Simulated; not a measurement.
## Run report: SnNH₅ClO₃, geometry relaxation (part 1 of 2)

System: SnNH₅ClO₃, multiplicity 2.
Method: UKS PBE/def2-SVP.

The input holds or restrains some coordinates. It belongs to a series of runs on one base structure; here: pulled along the bonds that form and break, towards end A. Figures and captions count atoms from 1; the log counts them from 0 in places.

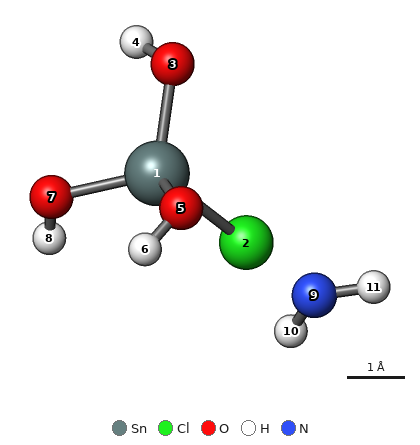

The structure as given in the input (ball-and-stick view, seen at a tilt; atoms are numbered from 1 in the order of the input). Sticks mark near contacts. Bond lengths as drawn: Cl–Sn 2.66 Å, H–N 1.06 Å, H–O 1.01 Å and O–Sn 1.96 Å.

### Input
```yaml
crystal:
  periodic: [false, false, false]
  atoms:
    - { symbol: Sn, position_ang: [0.0, 0.0, 0.0] }
    - { symbol: Cl, position_ang: [0.0, 0.0, 2.66] }
    - { symbol: O, position_ang: [1.8483, 0.0, -0.6527] }
    - { symbol: H, position_ang: [2.1646, -0.9521, -0.7693] }
    - { symbol: O, position_ang: [-0.9232, 1.5994, -0.6527] }
    - { symbol: H, position_ang: [-1.881, 1.3686, -0.8751] }
    - { symbol: O, position_ang: [-0.9232, -1.5994, -0.6527] }
    - { symbol: H, position_ang: [-1.3778, -2.065, 0.1197] }
    - { symbol: "N", position_ang: [0.0, 0.0, 4.69] }
    - { symbol: H, position_ang: [-0.496, -0.7725, 5.22] }
    - { symbol: H, position_ang: [0.496, 0.7725, 5.22] }
magnetization:
  spin_polarized: true
  initial_magnetization: 1
basis:
  gaussian: { orbitals: def2-SVP }
hamiltonian:
  xc: pbe
relax:
  f_tol: 0.15
  max_steps: 25
  restrain:
    - { distance: [1, 8], at: 2.93, k: 30.0 }
    - { distance: [0, 1], at: 2.41, k: 30.0 }
output:
  orbitals: {}
```

Run as:
```bash
dft run input.yaml --threads 4 --pin off --max-ram 5120MiB --backend cpu --events-out ev --progress --plain --runs-dir out
```

### Output
```
The last accepted step is kept in [file] (removed where the run ends without a failure and the disk answers)
Engine: dft, x86_64-unknown-linux-gnu
Functional definition: PBE
  parameter kappa = 0.804
  parameter beta = 0.06672455060314922
  exchange = pbe_x(kappa = kappa, mu = beta*pi^2/3)
  correlation = pbe_c(beta = beta)
1377 factors; their error is unknown
mean field evaluation 1: about -26017.7576 eV, gradient 7.8e1 eV
mean field evaluation 2: about -25856.9357 eV, gradient 1.8e2 eV
mean field evaluation 4: about -26029.7928 eV, gradient 4.5e1 eV
mean field evaluation 8: about -26040.9399 eV, gradient 9.1e0 eV
mean field evaluation 16: about -26041.4700 eV, gradient 3.0e0 eV
mean field evaluation 32: about -26041.2382 eV, gradient 6.5e0 eV
mean field -26041.51370656 eV, -957.0079771442 hartree, gradient 1.5e-5 eV, S^2 0.752469; 4 other end points of the search recorded, 0 dependent functions left out
the calculation of the forces begins
reference -26041.51375726 eV, -957.0079790073 hartree; 38, 37 occupied and 87, 88 virtual orbitals, 1377 factors
relax step   1: F+E_penalty+E_count = -26041.51370656 eV  Δ(F+E_penalty+E_count) = +0.000e0 eV  max|allowed force component| = 2.234e0 eV/Å  E_restraint = 13.08750000 eV  max|allowed force component, restraints' pulls added| = 3.606e1 eV/Å  Δτ_max = 0.0000 Å  (186 SCF iters, accepted)
  distance Cl 1 - N 8 = 2.0300 Å
  distance Sn 0 - Cl 1 = 2.6600 Å
these checks for a lower state are left out or cut short: starts, cluster_reference, orbital_swaps, neighbouring_geometries, increment
1377 factors; their error is unknown
mean field evaluation 64: about -26042.1411 eV, gradient 1.6e-4 eV
mean field -26042.14109222 eV, -957.0310331419 hartree, gradient 1.4e-5 eV, S^2 0.754905; 1 other end points of the search recorded, 0 dependent functions left out
[... from here on the field's lines of each further geometry are left out, up to the last ...]
relax step   2: F+E_penalty+E_count = -26042.14109222 eV  Δ(F+E_penalty+E_count) = -6.274e-1 eV  max|allowed force component| = 1.458e0 eV/Å  E_restraint = 4.95658491 eV  max|allowed force component, restraints' pulls added| = 1.947e1 eV/Å  Δτ_max = 0.1949 Å  (70 SCF iters, accepted)
relax step   3: F+E_penalty+E_count = -26042.09988758 eV  Δ(F+E_penalty+E_count) = +4.120e-2 eV  max|allowed force component| = 3.274e0 eV/Å  E_restraint = 1.00965663 eV  max|allowed force component, restraints' pulls added| = 3.912e0 eV/Å  Δτ_max = 0.1903 Å  (43 SCF iters, accepted)
relax step   4: F+E_penalty+E_count = -26042.34980781 eV  Δ(F+E_penalty+E_count) = -2.499e-1 eV  max|allowed force component| = 3.040e0 eV/Å  E_restraint = 0.04073811 eV  max|allowed force component, restraints' pulls added| = 1.578e0 eV/Å  Δτ_max = 0.1946 Å  (41 SCF iters, accepted)
relax step   5: F+E_penalty+E_count = -26042.75972763 eV  Δ(F+E_penalty+E_count) = -4.099e-1 eV  max|allowed force component| = 1.105e0 eV/Å  E_restraint = 0.01284269 eV  max|allowed force component, restraints' pulls added| = 1.391e0 eV/Å  Δτ_max = 0.1944 Å  (40 SCF iters, accepted)
relax step   6: F+E_penalty+E_count = -26042.83515899 eV  Δ(F+E_penalty+E_count) = -7.543e-2 eV  max|allowed force component| = 7.691e-1 eV/Å  E_restraint = 0.00670422 eV  max|allowed force component, restraints' pulls added| = 1.075e0 eV/Å  Δτ_max = 0.0310 Å  (38 SCF iters, accepted)
relax step   7: F+E_penalty+E_count = -26042.81741406 eV  Δ(F+E_penalty+E_count) = +1.774e-2 eV  max|allowed force component| = 2.068e0 eV/Å  E_restraint = 0.02644478 eV  max|allowed force component, restraints' pulls added| = 2.200e0 eV/Å  Δτ_max = 0.1943 Å  (40 SCF iters, rejected (line search))
relax step   8: F+E_penalty+E_count = -26042.91914263 eV  Δ(F+E_penalty+E_count) = -8.398e-2 eV  max|allowed force component| = 3.946e-1 eV/Å  E_restraint = 0.00336575 eV  max|allowed force component, restraints' pulls added| = 3.946e-1 eV/Å  Δτ_max = 0.0972 Å  (35 SCF iters, accepted)
relax step   9: F+E_penalty+E_count = -26042.94570083 eV  Δ(F+E_penalty+E_count) = -2.656e-2 eV  max|allowed force component| = 3.230e-1 eV/Å  E_restraint = 0.00161368 eV  max|allowed force component, restraints' pulls added| = 1.451e-1 eV/Å  Δτ_max = 0.1000 Å  (35 SCF iters, accepted)
relax step  10: F+E_penalty+E_count = -26042.94338163 eV  Δ(F+E_penalty+E_count) = +2.319e-3 eV  max|allowed force component| = 7.879e-1 eV/Å  E_restraint = 0.00109787 eV  max|allowed force component, restraints' pulls added| = 7.901e-1 eV/Å  Δτ_max = 0.1473 Å  (40 SCF iters, rejected (line search))
relax step  11: F+E_penalty+E_count = -26042.95430986 eV  Δ(F+E_penalty+E_count) = -8.609e-3 eV  max|allowed force component| = 3.055e-1 eV/Å  E_restraint = 0.00128722 eV  max|allowed force component, restraints' pulls added| = 1.734e-1 eV/Å  Δτ_max = 0.0724 Å  (35 SCF iters, accepted)
relax step  12: F+E_penalty+E_count = -26042.95983690 eV  Δ(F+E_penalty+E_count) = -5.527e-3 eV  max|allowed force component| = 2.930e-1 eV/Å  E_restraint = 0.00133398 eV  max|allowed force component, restraints' pulls added| = 1.296e-1 eV/Å  Δτ_max = 0.0750 Å  (35 SCF iters, accepted)
relax step  13: F+E_penalty+E_count = -26042.96126149 eV  Δ(F+E_penalty+E_count) = -1.425e-3 eV  max|allowed force component| = 4.439e-1 eV/Å  E_restraint = 0.00109476 eV  max|allowed force component, restraints' pulls added| = 4.439e-1 eV/Å  Δτ_max = 0.1109 Å  (33 SCF iters, accepted)
relax step  14: F+E_penalty+E_count = -26042.96671934 eV  Δ(F+E_penalty+E_count) = -5.458e-3 eV  max|allowed force component| = 2.624e-1 eV/Å  E_restraint = 0.00126144 eV  max|allowed force component, restraints' pulls added| = 2.458e-1 eV/Å  Δτ_max = 0.1322 Å  (35 SCF iters, accepted)
relax step  15: F+E_penalty+E_count = -26042.96251566 eV  Δ(F+E_penalty+E_count) = +4.204e-3 eV  max|allowed force component| = 3.833e-1 eV/Å  E_restraint = 0.00064255 eV  max|allowed force component, restraints' pulls added| = 3.839e-1 eV/Å  Δτ_max = 0.1245 Å  (35 SCF iters, rejected (line search))
the calculation of the forces begins
reference -26042.97099978 eV, -957.0615316823 hartree; 38, 37 occupied and 87, 88 virtual orbitals, 1377 factors
relax step  16: F+E_penalty+E_count = -26042.97095044 eV  Δ(F+E_penalty+E_count) = -4.231e-3 eV  max|allowed force component| = 2.805e-1 eV/Å  E_restraint = 0.00112157 eV  max|allowed force component, restraints' pulls added| = 8.458e-2 eV/Å  Δτ_max = 0.0623 Å  (35 SCF iters, accepted)
  distance Cl 1 - N 8 = 2.9307 Å
  distance Sn 0 - Cl 1 = 2.4014 Å
1377 factors; their error is unknown
mean field evaluation 192: about -26043.0186 eV, gradient 3.1e-1 eV
```

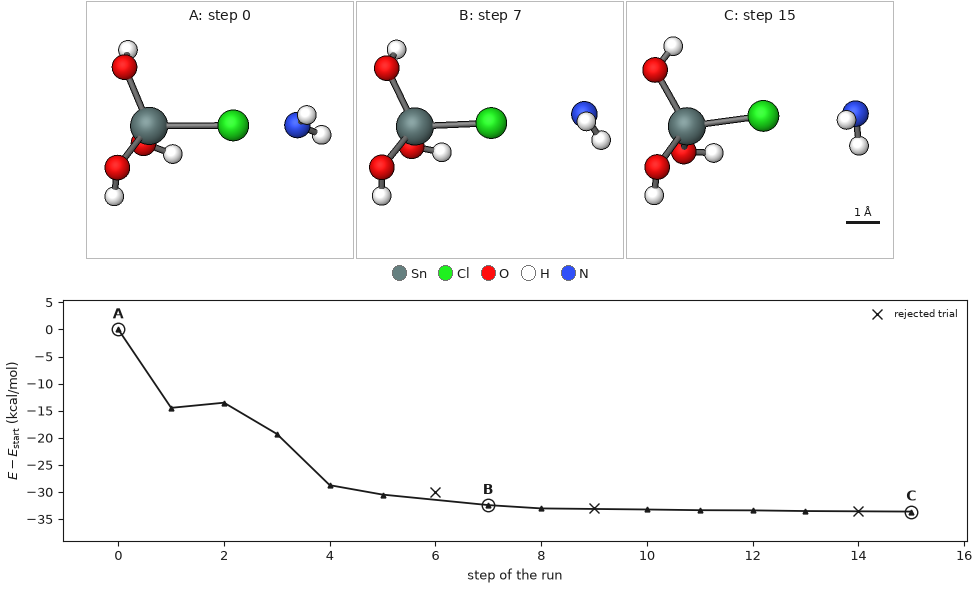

Frames of the restrained relaxation (ball-and-stick view, seen at a tilt) above the curves, on which the letters mark them (the first geometry is step 0 here and step 1 in the log).

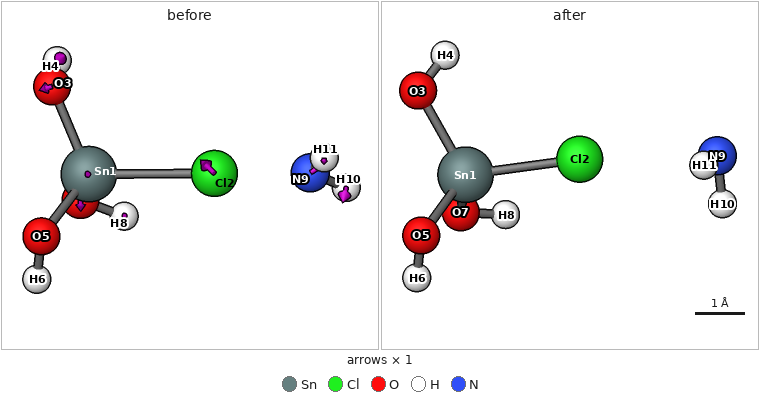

Before (left) and after (right) the restrained relaxation, at one scale (ball-and-stick view, seen at a tilt). The pink arrows give the displacements, at true length. Over 15 geometry steps the energy falls by 33.6 kcal/mol. The largest force component goes from 2.2 to 0.28 eV/Å. The line search rejected the trial steps at points 6, 9, 14 (counted from 0) and went back. N9 moves most after the best rigid fit: 0.65 Å. By element the largest moves are N 0.65 Å, Cl 0.53 Å, H 0.46 Å, O 0.32 Å, Sn 0.12 Å. Distances before and after: Sn1–Cl2 2.660 → 2.401 Å, Sn1–O7 1.959 → 2.002 Å, O3–H4 1.010 → 0.980 Å, Sn1–O3 1.960 → 1.988 Å. Among the angles that change: H10–N9–H11 120.0° → 100.1°, O3–Sn1–O5 109.5° → 104.4°, O3–Sn1–O7 109.5° → 114.4°. (Atoms are counted from 1 in the order of the input.)

```
mean field -26042.97095044 eV, -957.0615298691 hartree, gradient 2.1e-5 eV, S^2 0.752528; 1 other end points of the search recorded, 0 dependent functions left out
the calculation of the forces begins
reference -26042.97099978 eV, -957.0615316823 hartree; 38, 37 occupied and 87, 88 virtual orbitals, 1377 factors
Total energy: -26042.97099978 eV, -957.0615316823 hartree
Atom 0 at    -0.030953    -0.072342    -0.091284 Å, force     0.014183    -0.027398     0.280459 eV/Å
Atom 1 at     0.229789    -0.305295     2.284509 Å, force    -0.013892     0.025485    -0.270099 eV/Å
Atom 2 at     1.754673    -0.015591    -0.963432 Å, force     0.046260    -0.056468     0.032144 eV/Å
Atom 3 at     2.342528    -0.664813    -0.523238 Å, force    -0.040511     0.060301    -0.029356 eV/Å
Atom 4 at    -0.904427     1.624766    -0.644699 Å, force    -0.004990    -0.000805    -0.001973 eV/Å
Atom 5 at    -1.839983     1.425670    -0.854050 Å, force     0.009956    -0.001688     0.009119 eV/Å
Atom 6 at    -1.185511    -1.603448    -0.667011 Å, force    -0.007090    -0.004587    -0.003581 eV/Å
Atom 7 at    -1.365301    -2.151052     0.124967 Å, force     0.001371     0.001792    -0.007628 eV/Å
Atom 8 at     0.298614    -0.266470     5.214184 Å, force    -0.084060    -0.002846     0.002471 eV/Å
Atom 9 at    -0.741488    -0.398784     5.221235 Å, force     0.075502     0.016730    -0.002651 eV/Å
Atom 10 at     0.349758     0.778860     5.206018 Å, force     0.003270    -0.010514    -0.008904 eV/Å
Dipole moment:    -0.416011    -0.136787     0.125576 e Å
```

### Trajectory as extended XYZ (Å, eV, eV/Å), 16 frames, from step=1 to step=16
```
11
Properties=species:S:1:pos:R:3:forces:R:3 step=1 energy=-26041.51371
Sn    0.0000    0.0000    0.0000   -0.1944   0.3329   2.2338
Cl    0.0000    0.0000    2.6600    0.2151  -0.1691  -1.5585
O     1.8483    0.0000   -0.6527    1.3925  -1.1921  -0.6676
H     2.1646   -0.9521   -0.7693   -0.4756   1.2848   0.1712
O    -0.9232    1.5994   -0.6527   -1.6899   0.6782  -0.9067
H    -1.8810    1.3686   -0.8751    1.3355   0.2543   0.2990
O    -0.9232   -1.5994   -0.6527   -1.2517  -1.8100   0.5059
H    -1.3778   -2.0650    0.1197    0.6419   0.6434  -1.0762
N     0.0000    0.0000    4.6900    1.0901  -0.7179   1.8141
H    -0.4960   -0.7725    5.2200    0.1028   1.3397  -0.3991
H     0.4960    0.7725    5.2200   -1.1662  -0.6444  -0.4159
11
Properties=species:S:1:pos:R:3:forces:R:3 step=2 energy=-26042.14109
Sn   -0.0025    0.0032    0.0271    0.1052   0.0354   1.0155
Cl    0.0034   -0.0026    2.4651   -0.0008  -0.0278  -1.4089
O     1.8575   -0.0050   -0.6579    0.6172  -0.5838  -0.3584
H     2.1619   -0.9456   -0.7684   -0.3291   0.7220   0.0997
O    -0.9324    1.6070   -0.6603   -0.8461   0.3483  -0.4469
H    -1.8742    1.3696   -0.8738    0.7654   0.1013   0.1517
O    -0.9312   -1.6121   -0.6519   -0.6577  -0.8933   0.2908
H    -1.3751   -2.0628    0.1142    0.3362   0.3111  -0.5556
N     0.0160   -0.0104    4.8209    0.3397  -0.2340  -1.4584
H    -0.5070   -0.7721    5.2462   -0.1192   0.1834   1.3474
H     0.4912    0.7824    5.2459   -0.2108   0.0375   1.3232
11
Properties=species:S:1:pos:R:3:forces:R:3 step=3 energy=-26042.09989
Sn    0.0025   -0.0001   -0.0351   -0.0623   0.0209  -0.1228
Cl   -0.0073    0.0034    2.2752   -0.0022  -0.0314   0.6726
O     1.8716   -0.0067   -0.6697    0.4352  -0.0564  -0.3369
H     2.1576   -0.9399   -0.7677   -0.0644   0.1424  -0.0012
O    -0.9404    1.6174   -0.6691   -0.2331   0.3590  -0.3190
H    -1.8670    1.3691   -0.8735    0.1588   0.0083  -0.0053
O    -0.9428   -1.6290   -0.6585   -0.3223  -0.5180  -0.1910
H    -1.3713   -2.0596    0.1114    0.0952   0.0797  -0.0846
N     0.0144   -0.0097    4.9655    0.2303  -0.1541  -3.2745
H    -0.5069   -0.7787    5.3151   -0.5434  -0.5871   1.8463
H     0.4972    0.7851    5.3138    0.3081   0.7368   1.8164
11
Properties=species:S:1:pos:R:3:forces:R:3 step=4 energy=-26042.34981
Sn   -0.0062   -0.0033   -0.1597   -0.0291  -0.0507   0.8623
Cl   -0.0053   -0.0105    2.2333   -0.0020  -0.0457  -0.2804
O     1.8828   -0.0018   -0.7724    0.1042  -0.0626  -0.2460
H     2.1799   -0.9368   -0.7929   -0.0282   0.1271  -0.0072
O    -0.9406    1.6413   -0.7686   -0.0532   0.0835  -0.2312
H    -1.8786    1.3944   -0.9089    0.0585   0.0433  -0.0271
O    -0.9704   -1.6642   -0.7214   -0.1196  -0.1561  -0.1174
H    -1.3604   -2.0650    0.0845    0.0773   0.0636  -0.0511
N     0.0621   -0.0418    5.1131    0.7592  -0.5502  -3.0402
H    -0.5263   -0.7558    5.5073   -0.5237   0.0577   1.5785
H     0.4707    0.7948    5.4929   -0.2433   0.4901   1.5598
```

The PBE/def2-SVP relaxation behind this (11 atoms in its input) took 24 s of wall time on 4 threads of Intel Xeon 6975P-C (Granite Rapids), with a peak memory of 0.33 GiB. The host was shared with other jobs. The program was a development build.
